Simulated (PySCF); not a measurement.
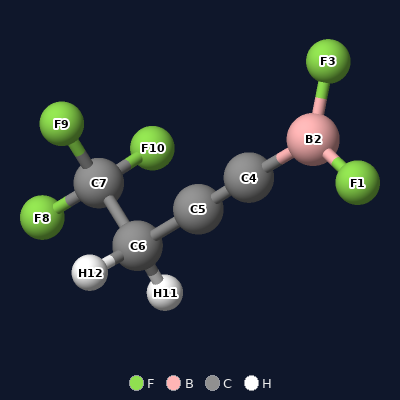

The molecule: C₄H₂BF₅, SMILES FB(F)C#CCC(F)(F)F.

Kohn-Sham orbital energies near the frontier, PBE0/def2-SVPD, PySCF, at a GFN2-xTB geometry (no frequency check), isolated molecule; empty levels in grey, levels within 0.03 eV side by side.

Question: Where do the frontier orbitals lie?

Answer: HOMO at −8.96 eV, LUMO at −1.61 eV, 7.35 eV apart.

Question: List the levels with the atoms that carry most of them (a dash for levels above zero or within 0.03 eV of another, where shares mean little).

Answer:
| orbital | energy (eV) | Löwdin shares |
| --- | --- | --- |
| LUMO+1 | −0.25 | C4 28 %, C5 27 %, C6 12 % |
| LUMO | −1.61 | B2 26 %, C5 23 %, C4 22 % |
| HOMO | −8.96 | C4 40 %, C5 39 %, C6 6 % |
| HOMO−1 | −9.10 | C4 42 %, C5 37 %, C6 7 % |
| HOMO−2 | −11.98 | F9/F10 20 % each, C6 19 % |

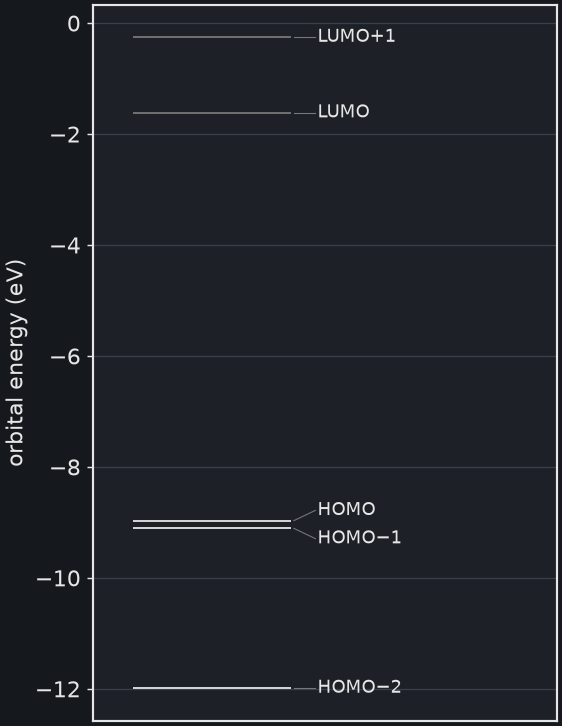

Note: the tight-binding geometry is rougher than a DFT one and adds to the error; empty levels above zero depend strongly on the basis.

Timing: the TDDFT PBE0/def2-SVPD run behind this (12 atoms in its input) took 2.3 min of wall time on one thread of Intel Xeon at 2.5 GHz, with a peak memory of 0.93 GiB. The host was shared, so the time is rough.
